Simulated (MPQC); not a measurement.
**HF/6-31++G run of CH4Si (SMILES C[SiH])**

Aim: the vertical ionisation energy of CH4Si at HF/6-31++G, from 2 runs. 

The results are computed with MPQC 2.3.1.

2 further runs of the same task are left out: 1 that didn't finish, 1 set aside as unsound or not needed.

## 1. The system as given

CH4Si has 6 atoms, charge 0, and is taken as a singlet. SMILES: `C[SiH]`. Geometry: relaxed at PBE0-D4/def2-TZVP.

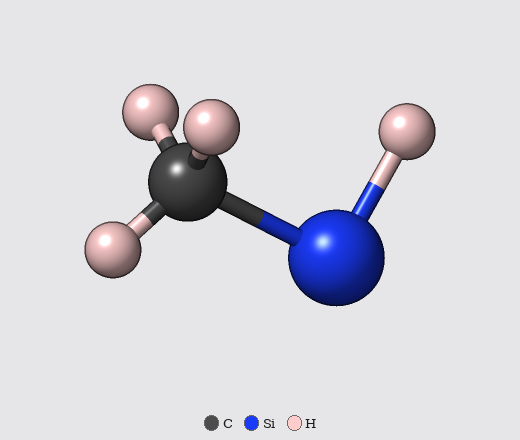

The structure, seen from a chosen angle (carbon dark grey, silicon blue, hydrogen pink).

## 2. The energy at HF/6-31++G

File mol.in:

```
molecule<Molecule>: (
  symmetry = c1
  unit = angstrom
  { atoms geometry } = {
    C  [ -0.093500    -0.366000    -0.370300 ]
    Si [ 0.917300     0.209800     1.122300 ]
    H  [ -1.156900    -0.410100    -0.102200 ]
    H  [ 0.215000    -1.335600    -0.763000 ]
    H  [ -0.024000     0.382000    -1.170800 ]
    H  [ 0.142200     1.520000     1.284000 ]
  }
)
basis<GaussianBasisSet>: (
  name = "6-31++G"
  molecule = $:molecule
  puream = no
)
mpqc: (
  checkpoint = no
  savestate = no
  restart = no
  do_energy = yes
  do_gradient = no
  optimize = no
  mole<CLHF>: (
    molecule = $:molecule
    basis = $:basis
    total_charge = 0
    memory = 1000000000
    print_evals = yes
    print_npa = yes
    maxiter = 80
    guess_wavefunction<CLHF>: (
      molecule = $:molecule
      total_charge = 0
      memory = 1000000000
      value_accuracy = 1e-3
      basis<GaussianBasisSet>: (
        name = "STO-3G"
        molecule = $:molecule
      )
    )
  )
)
```

Launch:

```console
$ mpqc mol.in > mol.out
```

The program printed (excerpt; [...] marks lines left out):

```text
MPQC: Massively Parallel Quantum Chemistry
[...]
      CLSCF::init: total charge = 0
[...]
      nbasis = 18
[...]
      iter     1 energy = -324.8179699139 delta = 4.72299e-01
[...]
  LUMO is    13   A =   0.011517
  total scf energy = -329.0079845311
Value of the MolecularEnergy: -329.0079845311
[...]
      symmetry = c1
[...]
```

Wall time 0.68 s (1 thread of Arm Neoverse V2, shared host).

## 3. The doublet cation at the same level

File mol.in:

```
% emacs should use -*- KeyVal -*- mode
molecule<Molecule>: (
  symmetry = c1
  unit = angstrom
  { atoms geometry } = {
    C  [ -0.093500 -0.366000 -0.370300 ]
    Si [ 0.917300 0.209800 1.122300 ]
    H  [ -1.156900 -0.410100 -0.102200 ]
    H  [ 0.215000 -1.335600 -0.763000 ]
    H  [ -0.024000 0.382000 -1.170800 ]
    H  [ 0.142200 1.520000 1.284000 ]
  }
)
basis<GaussianBasisSet>: (
  name = "6-31++G"
  molecule = $:molecule
  puream = no
)
mpqc: (
  checkpoint = no
  savestate = no
  restart = no
  do_energy = yes
  do_gradient = no
  optimize = no
  mole<UHF>: (
    molecule = $:molecule
    basis = $:basis
    total_charge = 1
    multiplicity = 2
    memory = 1000000000
    print_evals = yes
    print_npa = yes
    maxiter = 80
    guess_wavefunction<HSOSHF>: (
      molecule = $:molecule
      total_charge = 1
      multiplicity = 2
      memory = 1000000000
      value_accuracy = 1e-3
      basis<GaussianBasisSet>: (
        name = "STO-3G"
        molecule = $:molecule
      )
      guess_wavefunction<ExtendedHuckelWfn>: (
        molecule = $:molecule
        total_charge = 1
        multiplicity = 2
        basis<GaussianBasisSet>: (
          name = "STO-3G"
          molecule = $:molecule
        )
      )
    )
  )
)
```

Launch:

```console
$ mpqc -o mol.out mol.in
```

The program printed (excerpt; [...] marks lines left out):

```text
MPQC: Massively Parallel Quantum Chemistry
[...]
      HSOSSCF::init: total charge = 1
[...]
      iter     1 energy = -289.9301582058 delta = 4.08271e-01
[...]
  <S^2>      = 0.754621
  total scf energy = -328.7223067171
Value of the MolecularEnergy: -328.7223067171
[...]
      symmetry = c1
[...]
      nbasis = 42
[...]
    nalpha = 12
    nbeta = 11
[...]
```

It took 1.4 s on 1 thread of Arm Neoverse V2, shared host.

## 4. Summary of results

Level: HF/6-31++G.

```
                                          quantity          value
                       singlet CH4Si: total energy  -329.00798 Eh
                        singlet CH4Si: HOMO energy       -8.64 eV
                        singlet CH4Si: LUMO energy        0.31 eV
                      singlet CH4Si: HOMO–LUMO gap        8.95 eV
                      doublet cation: total energy  -328.72231 Eh
                              doublet cation: ⟨S²⟩          0.755
vertical ionisation energy (to the doublet cation)       7.774 eV
```

**Reading.** Removing an electron at fixed nuclei costs 7.77 eV (750 kJ/mol). −ε(HOMO) before ionisation, 8.64 eV, is 0.86 eV above this ionisation energy.
